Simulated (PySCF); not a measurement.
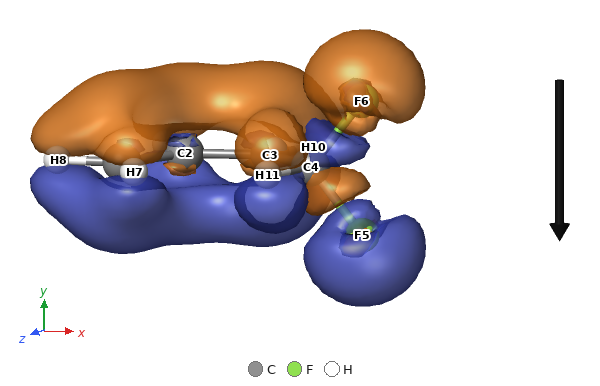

Figure. C4H5F2, doublet, SMILES `[CH2]/C=C\C(F)F`. Change of the electron density in a uniform field of 0.21 V/Å along −y (arrow), surfaces at ±0.0008 e/Å³ (orange: gain, blue: loss).

Method: PBE/def2-SVP; geometry: GFN2-xTB; program: PySCF. No frequency check shows the geometry to be a minimum. A basis without diffuse functions makes polarisabilities too small. The stability of the open-shell solution wasn't checked. GFN2-xTB doesn't know the spin state, so this open-shell geometry is rough.

The field was applied in both directions; the picture shows the one opposite to the script's first.

What dipole is induced, and what polarisability does it imply?

The induced dipole is 0.27 D (along the field); α along this axis, from the fields in both directions, is 27 bohr³ (4.0 Å³).

Cost of the run: 62 s on 1 thread of Arm Neoverse V2, on a shared host, peak memory 0.46 GiB.
